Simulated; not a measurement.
## Molecular dynamics of Ga2SbN (part 1 of 4)

System: Ga2SbN (P-4m2, 16 atoms in the cell).
Method: DFT, r2SCAN, plane waves, PAW, no spin polarisation.

The structure was built on a prototype by a generator; it need not be a known phase. The geometry comes from this level: r2SCAN. It belongs to a series of runs on one base structure; here: NVT, Langevin thermostat at 300 K. Figures and captions count atoms from 1; the log counts them from 0 in places.

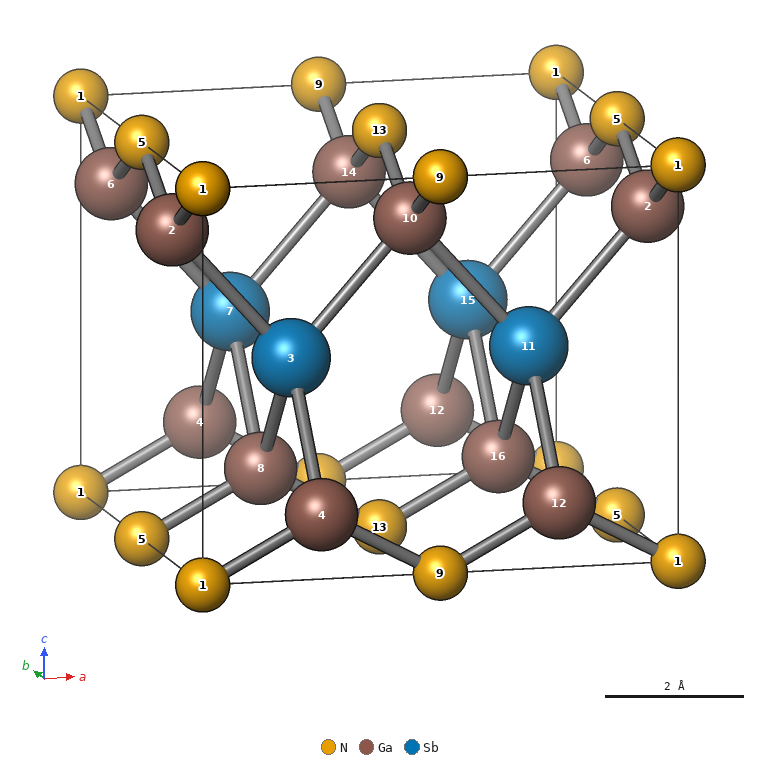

Figure 1. The starting structure (ball-and-stick view of the cell of the calculation, seen slightly off an axis; atoms are numbered from 1 in the order of the input). An atom can appear more than once, as a periodic image.

Key numbers

| quantity | value |
| --- | --- |
| outcome | finished |
| mean temperature over the second half | 218 K |
| trajectory | 30 steps, 30 fs |
| ensemble | nvt_langevin |
| temperature in the input | 300 K |
| time step | 1.0 fs |
| space group of the start (tolerance 0.01 Å) | P-4m2 (115) |
| electrons treated | 184 |
| potential energy (free energy of the electrons) (last step) | −57856.7881 eV |
| Fermi energy (last step) | 10.472 eV |
| largest force (length of the vector) (last step) | 1.163 eV/Å |
| hardware | 4 threads of Arm Neoverse V1, 112 GiB of memory available, shared host |
| wall time | 5.7 min (CPU time 22 min) |
| peak memory | 1.9 GiB |

Remarks

The k-point mesh is coarse for a cell of this size, so the results may not be converged. So short a trajectory is not equilibrated. The logged temperature at the start can lie below the typed one, since it is counted over all degrees of freedom.

Input
```yaml
crystal:
  lattice:
    - [7.1592272862, 0.0, 0.0]
    - [0.0, 7.1592272862, 0.0]
    - [0.0, 0.0, 5.8943730354]
  atoms:
    - { symbol: "N", position: [0.0, 0.0, 0.0] }
    - { symbol: Ga, position: [0.0, 0.25, 0.8374905269] }
    - { symbol: Sb, position: [0.25, 0.25, 0.5] }
    - { symbol: Ga, position: [0.25, 0.0, 0.1625094731] }
    - { symbol: "N", position: [0.0, 0.5, 0.0] }
    - { symbol: Ga, position: [0.0, 0.75, 0.8374905269] }
    - { symbol: Sb, position: [0.25, 0.75, 0.5] }
    - { symbol: Ga, position: [0.25, 0.5, 0.1625094731] }
    - { symbol: "N", position: [0.5, 0.0, 0.0] }
    - { symbol: Ga, position: [0.5, 0.25, 0.8374905269] }
    - { symbol: Sb, position: [0.75, 0.25, 0.5] }
    - { symbol: Ga, position: [0.75, 0.0, 0.1625094731] }
    - { symbol: "N", position: [0.5, 0.5, 0.0] }
    - { symbol: Ga, position: [0.5, 0.75, 0.8374905269] }
    - { symbol: Sb, position: [0.75, 0.75, 0.5] }
    - { symbol: Ga, position: [0.75, 0.5, 0.1625094731] }
kpoints:
  mp_grid: { grid: [2, 2, 2] }
hamiltonian:
  xc: r2scan
scf:
  occupations: { method: fermi_dirac, width: 0.026 }
md:
  ensemble: nvt_langevin
  temperature: 300
  timestep: 1.0
  n_steps: 30
  initial_velocities: maxwell_boltzmann
  seed: 8737
```

Run as:
```bash
dft run input.yaml --threads 4 --pin off --max-ram 3686MiB --backend cpu --events-out ev --progress --plain --runs-dir out
```

The program's output
```
Warning: md: disabling space-group detection — thermal motion breaks the input geometry's symmetry, so no spatial operation reduces the k-mesh or symmetrises the density; time reversal is kept, so that k and −k are solved as one point where they differ and the mesh holds both, and exact exchange and, on two spinor components, a DFT+U term hold to it where the run has them: on two components no moment then forms, and a state that bears one, which a typed moment (crystal.atoms[].spin; refused beside efield: under a hybrid functional) reaches, can lie lower, under hf by electronvolts; crystal.symmetry.detect: false (a key that needs symmetry detection or time reversal refuses this as the deck is read) with time_reversal: false beside it drops time reversal too
Engine: dft, aarch64-unknown-linux-gnu
Pseudopotentials: kind: paw
Pseudopotential: N, paw, valence charge 5, recommended cutoff 500 eV (meta_gga), N.paw
Pseudopotential: Ga, paw, valence charge 13, recommended cutoff 500 eV (meta_gga), Ga.paw
Pseudopotential: Sb, paw, valence charge 15, recommended cutoff 500 eV (meta_gga), Sb.paw
Functional definition: r2SCAN
  parameter k0 = 0.174
  parameter k1 = 0.065
  parameter a1 = 4.9479
  exchange = r2scan_x(k0 = k0, k1 = k1, a1 = a1)
  correlation = r2scan_c
Crystal: 16 atoms, lattice volume = 302.113 Å³
Basis set: ecut = 500 eV, 7677 PW (Γ), exchange–correlation on 216×216×180 points (64 copies of the dense FFT grid, shifted against one another)
Bands: 111, of which v1, the nominal top of the filled ones, is band 92 counted from 1 (91 counted from 0)
Symmetry: 1 space group operations
k-points: 8
Non-local potential: N, projectors of the file, l = 0: 2, l = 1: 2, l = 2: 1
Non-local potential: Ga, projectors of the file, l = 0: 2, l = 1: 2, l = 2: 3, l = 3: 1
Non-local potential: Sb, projectors of the file, l = 0: 2, l = 1: 2, l = 2: 2, l = 3: 2
PAW form: soft (Blöchl's): semilocal exchange-correlation on the pseudo side does not see the compensation charge
PAW frozen core: N, regenerated for the run's functional (the file was generated under x = pbe(κ = 0.804, μ = 0.2195149727645171), c = pbe(β = 0.06672455060314922))
PAW frozen core: Ga, regenerated for the run's functional (the file was generated under x = pbe(κ = 0.804, μ = 0.2195149727645171), c = pbe(β = 0.06672455060314922))
PAW frozen core: Sb, regenerated for the run's functional (the file was generated under x = pbe(κ = 0.804, μ = 0.2195149727645171), c = pbe(β = 0.06672455060314922))
PAW one-centre angular grid: N, 302 points (default); XC on 160 Gauss nodes
PAW one-centre angular grid: Ga, 590 points (default); XC on 160 Gauss nodes
PAW one-centre angular grid: Sb, 590 points (default); XC on 160 Gauss nodes
Initial density: superposition of atomic densities (neutral atoms: chi_scale 0, normalization atom), corrected by the library's trained network
Initial wavefunctions: pseudopotential atomic-orbital guess
Functional: x = r2scan, c = r2scan; τ floored in thin density (d = 2e-4 eV/Å³)
SCF iter   1: F=—  HF=-57856.754191 eV  |F-HF|=—  |Δ(HF+E_count)|=         —  Δρ=1.11e-2  dr2=6.42e-1  dr2_τ=2.53e-1  ethr=1.77e-3  ⟨swp⟩=6.1  Hψ=3560  notcnv=0  defer=12
preconditioner: auto → Resta (q_TF=auto, 2.512 Å⁻¹)  ε∞=3.8  [insulator: Δε(μ)=0.198 eV  Ē_g=15.230 eV  σ=0.026 eV  W_gap=0.87  n_scr=84 (ndim 8)  ℏωp=25.6 eV  f_vac=0.007  D(μ)=8.75/eV (n_scr^D=64)  ε∞_Penn≈3.8]
SCF iter   2: F=—  HF=-57856.787678 eV  |F-HF|=—  |Δ(HF+E_count)|=   3.35e-2  Δρ=4.95e-3  dr2=3.92e-2  dr2_τ=5.82e-3  ethr=3.49e-4  ⟨swp⟩=3.0  Hψ=1705  notcnv=0  defer=70
SCF iter   3: F=—  HF=-57856.793204 eV  |F-HF|=—  |Δ(HF+E_count)|=   5.53e-3  Δρ=2.96e-3  dr2=2.04e-2  dr2_τ=5.92e-4  ethr=2.13e-5  ⟨swp⟩=2.0  Hψ=1476  notcnv=0  defer=30
automatic band count: iteration 3 solves 106 bands in place of 111: the levels show a gap, and the empty bands left out lie too high to hold charge; the band table lists the bands solved (type scf.n_extra_bands for more)
SCF iter   4: F=—  HF=-57856.797573 eV  |F-HF|=—  |Δ(HF+E_count)|=   4.37e-3  Δρ=1.46e-3  dr2=1.52e-2  dr2_τ=7.90e-4  ethr=1.11e-5  ⟨swp⟩=2.2  Hψ=1116  notcnv=0  defer=30
SCF iter   5: F=—  HF=-57856.796345 eV  |F-HF|=—  |Δ(HF+E_count)|=   1.23e-3  Δρ=3.75e-4  dr2=6.42e-4  dr2_τ=6.98e-5  ethr=8.25e-6  ⟨swp⟩=4.6  Hψ=1632  notcnv=0  defer=70
automatic band count: iteration 5 solves 111 bands in place of 106: the levels no longer show a gap clear of their residuals, so the SCF keeps every band
SCF iter   6: F=—  HF=-57856.796431 eV  |F-HF|=—  |Δ(HF+E_count)|=   8.60e-5  Δρ=3.31e-4  dr2=7.74e-4  dr2_τ=1.64e-5  ethr=3.49e-7  ⟨swp⟩=2.0  Hψ=1551  notcnv=0  defer=70
SCF iter   7: F=—  HF=-57856.796482 eV  |F-HF|=—  |Δ(HF+E_count)|=   5.08e-5  Δρ=6.91e-5  dr2=3.23e-5  dr2_τ=2.08e-6  ethr=3.49e-7  ⟨swp⟩=2.0  Hψ=1024  notcnv=0  defer=70
SCF iter   8: F=—  HF=-57856.796475 eV  |F-HF|=—  |Δ(HF+E_count)|=   6.88e-6  Δρ=3.98e-5  dr2=1.19e-5  dr2_τ=1.96e-7  ethr=1.76e-8  ⟨swp⟩=2.0  Hψ=990  notcnv=0  defer=70
SCF iter   9: F=—  HF=-57856.796588 eV  |F-HF|=—  |Δ(HF+E_count)|=   1.13e-4  Δρ=1.04e-5  dr2=6.80e-7  dr2_τ=2.72e-8  ethr=6.49e-9  ⟨swp⟩=2.0  Hψ=938  notcnv=0  defer=70
SCF iter  10: F=—  HF=-57856.796588 eV  |F-HF|=—  |Δ(HF+E_count)|=   8.61e-8  Δρ=2.04e-6  dr2=2.56e-8  dr2_τ=2.00e-9  ethr=3.69e-10  ⟨swp⟩=2.0  Hψ=1192  notcnv=0  defer=70
SCF iter  11: F=-57856.796588 eV  HF=-57856.796588 eV  |F-HF|=2.02e-9  |Δ(HF+E_count)|=   2.71e-9  Δρ=8.14e-7  dr2=3.92e-9  dr2_τ=1.17e-10  ethr=8.70e-12  ⟨swp⟩=4.0  Hψ=2964  notcnv=0
SCF 1 converged in 11 iterations: F = -57856.796588 eV  dr2 = 3.92e-9
  greatest PAW one-centre occupation: 0.994 electrons in one spin orbital (limit 2), on the Ga atom at site 11 (counted from 0), in its partial waves of l = 2
md step     0: t =     0.00 fs  T =   281.2 K  F+E_penalty+E_count = -57856.79658774 eV  E_kin = 0.581670 eV  (11 SCF iters)
Initial density: handed on by an earlier stage of this run
Initial wavefunctions: those handed on with the density
iter 1 solved again at ethr=1.06e-6 eV; its pass at ethr=3.10e-3 eV (dr2=1.95e-3 eV) is discarded
SCF iter   1: F=—  HF=-57856.798948 eV  |F-HF|=—  |Δ(HF+E_count)|=         —  Δρ=6.95e-4  dr2=2.25e-3  dr2_τ=4.09e-3  ethr=1.06e-6  ⟨swp⟩=3.9  Hψ=3747  notcnv=0  defer=2
automatic band count: iteration 1 solves 106 bands in place of 111: the levels show a gap, and the empty bands left out lie too high to hold charge; the band table lists the bands solved (type scf.n_extra_bands for more)
preconditioner: auto → Kerker (q_TF=auto, 2.512 Å⁻¹)  [metal: Δε(μ)=0.055 eV  Ē_g=14.319 eV  σ=0.026 eV  W_gap=0.47  n_scr=84 (ndim 8)  ℏωp=25.6 eV  f_vac=0.009  D(μ)=14.87/eV (n_scr^D=152)]
SCF iter   2: F=—  HF=-57856.800192 eV  |F-HF|=—  |Δ(HF+E_count)|=   1.24e-3  Δρ=3.62e-4  dr2=5.72e-4  dr2_τ=6.55e-6  ethr=1.06e-6  ⟨swp⟩=4.0  Hψ=1806  notcnv=0  defer=45
automatic band count: iteration 2 solves 111 bands in place of 106: the levels no longer show a gap clear of their residuals, so the SCF keeps every band
SCF iter   3: F=—  HF=-57856.800227 eV  |F-HF|=—  |Δ(HF+E_count)|=   3.41e-5  Δρ=1.32e-4  dr2=1.45e-4  dr2_τ=4.69e-6  ethr=3.11e-7  ⟨swp⟩=1.2  Hψ=1099  notcnv=0  defer=46
SCF iter   4: F=—  HF=-57856.800232 eV  |F-HF|=—  |Δ(HF+E_count)|=   5.78e-6  Δρ=8.06e-5  dr2=3.89e-5  dr2_τ=2.97e-6  ethr=7.88e-8  ⟨swp⟩=2.0  Hψ=993  notcnv=0  defer=46
SCF iter   5: F=—  HF=-57856.800238 eV  |F-HF|=—  |Δ(HF+E_count)|=   5.57e-6  Δρ=4.04e-5  dr2=9.43e-6  dr2_τ=4.58e-7  ethr=2.11e-8  ⟨swp⟩=2.0  Hψ=1397  notcnv=0  defer=46
SCF iter   6: F=—  HF=-57856.800332 eV  |F-HF|=—  |Δ(HF+E_count)|=   9.45e-5  Δρ=1.34e-5  dr2=1.23e-6  dr2_τ=3.45e-8  ethr=5.12e-9  ⟨swp⟩=2.0  Hψ=1020  notcnv=0  defer=46
SCF iter   7: F=—  HF=-57856.800333 eV  |F-HF|=—  |Δ(HF+E_count)|=   1.93e-7  Δρ=8.47e-6  dr2=3.17e-7  dr2_τ=2.39e-8  ethr=6.67e-10  ⟨swp⟩=2.0  Hψ=1402  notcnv=0  defer=46
SCF iter   8: F=—  HF=-57856.800333 eV  |F-HF|=—  |Δ(HF+E_count)|=   2.59e-8  Δρ=2.77e-6  dr2=2.91e-8  dr2_τ=1.65e-9  ethr=1.72e-10  ⟨swp⟩=2.0  Hψ=1391  notcnv=0  defer=46
SCF iter   9: F=-57856.800333 eV  HF=-57856.800333 eV  |F-HF|=7.53e-9  |Δ(HF+E_count)|=   9.47e-9  Δρ=1.35e-6  dr2=9.42e-9  dr2_τ=3.22e-10  ethr=8.70e-12  ⟨swp⟩=4.0  Hψ=2983  notcnv=0
SCF 2 converged in 9 iterations: F = -57856.800333 eV  dr2 = 9.42e-9
  greatest PAW one-centre occupation: 0.994 electrons in one spin orbital (limit 2), on the Ga atom at site 15 (counted from 0), in its partial waves of l = 2
md step     1: t =     1.00 fs  T =   289.0 K  F+E_penalty+E_count = -57856.80033257 eV  E_kin = 0.597764 eV  (9 SCF iters)
[... from here on the SCF iterations and repeated set-up lines of each step are left out, up to the last step ...]
SCF 3 converged in 9 iterations: F = -57856.802325 eV  dr2 = 1.01e-8
md step     2: t =     2.00 fs  T =   293.2 K  F+E_penalty+E_count = -57856.80232531 eV  E_kin = 0.606326 eV  (9 SCF iters)
SCF 4 converged in 9 iterations: F = -57856.802615 eV  dr2 = 9.39e-9
md step     3: t =     3.00 fs  T =   274.1 K  F+E_penalty+E_count = -57856.80261534 eV  E_kin = 0.566879 eV  (9 SCF iters)
SCF 5 converged in 9 iterations: F = -57856.801104 eV  dr2 = 7.23e-9
md step     4: t =     4.00 fs  T =   278.5 K  F+E_penalty+E_count = -57856.80110428 eV  E_kin = 0.575942 eV  (9 SCF iters)
SCF 6 converged in 7 iterations: F = -57856.797525 eV  dr2 = 4.29e-9
md step     5: t =     5.00 fs  T =   281.9 K  F+E_penalty+E_count = -57856.79752532 eV  E_kin = 0.583058 eV  (7 SCF iters)
SCF 7 converged in 6 iterations: F = -57856.792429 eV  dr2 = 8.61e-9
md step     6: t =     6.00 fs  T =   259.8 K  F+E_penalty+E_count = -57856.79242930 eV  E_kin = 0.537402 eV  (6 SCF iters)
SCF 8 converged in 6 iterations: F = -57856.786736 eV  dr2 = 1.24e-8
md step     7: t =     7.00 fs  T =   257.1 K  F+E_penalty+E_count = -57856.78673650 eV  E_kin = 0.531769 eV  (6 SCF iters)
SCF 9 converged in 6 iterations: F = -57856.780553 eV  dr2 = 4.62e-9
md step     8: t =     8.00 fs  T =   257.7 K  F+E_penalty+E_count = -57856.78055342 eV  E_kin = 0.532885 eV  (6 SCF iters)
SCF 10 converged in 6 iterations: F = -57856.774055 eV  dr2 = 6.63e-9
md step     9: t =     9.00 fs  T =   267.0 K  F+E_penalty+E_count = -57856.77405526 eV  E_kin = 0.552284 eV  (6 SCF iters)
SCF 11 converged in 9 iterations: F = -57856.768331 eV  dr2 = 5.79e-9
md step    10: t =    10.00 fs  T =   244.2 K  F+E_penalty+E_count = -57856.76833108 eV  E_kin = 0.505142 eV  (9 SCF iters)
SCF 12 converged in 6 iterations: F = -57856.763477 eV  dr2 = 4.89e-9
md step    11: t =    11.00 fs  T =   242.0 K  F+E_penalty+E_count = -57856.76347746 eV  E_kin = 0.500431 eV  (6 SCF iters)
SCF 13 converged in 6 iterations: F = -57856.759276 eV  dr2 = 1.13e-8
md step    12: t =    12.00 fs  T =   230.8 K  F+E_penalty+E_count = -57856.75927640 eV  E_kin = 0.477291 eV  (6 SCF iters)
SCF 14 converged in 6 iterations: F = -57856.754968 eV  dr2 = 4.21e-9
md step    13: t =    13.00 fs  T =   235.8 K  F+E_penalty+E_count = -57856.75496794 eV  E_kin = 0.487651 eV  (6 SCF iters)
SCF 15 converged in 6 iterations: F = -57856.750303 eV  dr2 = 9.44e-9
md step    14: t =    14.00 fs  T =   227.9 K  F+E_penalty+E_count = -57856.75030305 eV  E_kin = 0.471348 eV  (6 SCF iters)
SCF 16 converged in 6 iterations: F = -57856.746628 eV  dr2 = 3.75e-9
md step    15: t =    15.00 fs  T =   250.0 K  F+E_penalty+E_count = -57856.74662810 eV  E_kin = 0.517087 eV  (6 SCF iters)
SCF 17 converged in 6 iterations: F = -57856.744195 eV  dr2 = 4.56e-9
md step    16: t =    16.00 fs  T =   258.1 K  F+E_penalty+E_count = -57856.74419510 eV  E_kin = 0.533789 eV  (6 SCF iters)
SCF 18 converged in 5 iterations: F = -57856.742634 eV  dr2 = 1.11e-8
md step    17: t =    17.00 fs  T =   238.6 K  F+E_penalty+E_count = -57856.74263417 eV  E_kin = 0.493517 eV  (5 SCF iters)
SCF 19 converged in 5 iterations: F = -57856.741974 eV  dr2 = 1.48e-8
md step    18: t =    18.00 fs  T =   215.0 K  F+E_penalty+E_count = -57856.74197428 eV  E_kin = 0.444597 eV  (5 SCF iters)
SCF 20 converged in 5 iterations: F = -57856.742003 eV  dr2 = 1.47e-8
md step    19: t =    19.00 fs  T =   222.8 K  F+E_penalty+E_count = -57856.74200265 eV  E_kin = 0.460856 eV  (5 SCF iters)
SCF 21 converged in 8 iterations: F = -57856.742566 eV  dr2 = 1.51e-8
md step    20: t =    20.00 fs  T =   226.0 K  F+E_penalty+E_count = -57856.74256642 eV  E_kin = 0.467311 eV  (8 SCF iters)
SCF 22 converged in 5 iterations: F = -57856.743861 eV  dr2 = 1.48e-8
md step    21: t =    21.00 fs  T =   234.3 K  F+E_penalty+E_count = -57856.74386063 eV  E_kin = 0.484490 eV  (5 SCF iters)
SCF 23 converged in 5 iterations: F = -57856.745980 eV  dr2 = 1.26e-8
md step    22: t =    22.00 fs  T =   233.1 K  F+E_penalty+E_count = -57856.74597958 eV  E_kin = 0.482099 eV  (5 SCF iters)
SCF 24 converged in 6 iterations: F = -57856.749565 eV  dr2 = 4.20e-9
md step    23: t =    23.00 fs  T =   227.3 K  F+E_penalty+E_count = -57856.74956466 eV  E_kin = 0.470184 eV  (6 SCF iters)
SCF 25 converged in 5 iterations: F = -57856.754067 eV  dr2 = 1.15e-8
md step    24: t =    24.00 fs  T =   206.5 K  F+E_penalty+E_count = -57856.75406665 eV  E_kin = 0.427130 eV  (5 SCF iters)
SCF 26 converged in 5 iterations: F = -57856.758645 eV  dr2 = 1.17e-8
md step    25: t =    25.00 fs  T =   212.0 K  F+E_penalty+E_count = -57856.75864511 eV  E_kin = 0.438392 eV  (5 SCF iters)
SCF 27 converged in 6 iterations: F = -57856.763882 eV  dr2 = 3.16e-9
```
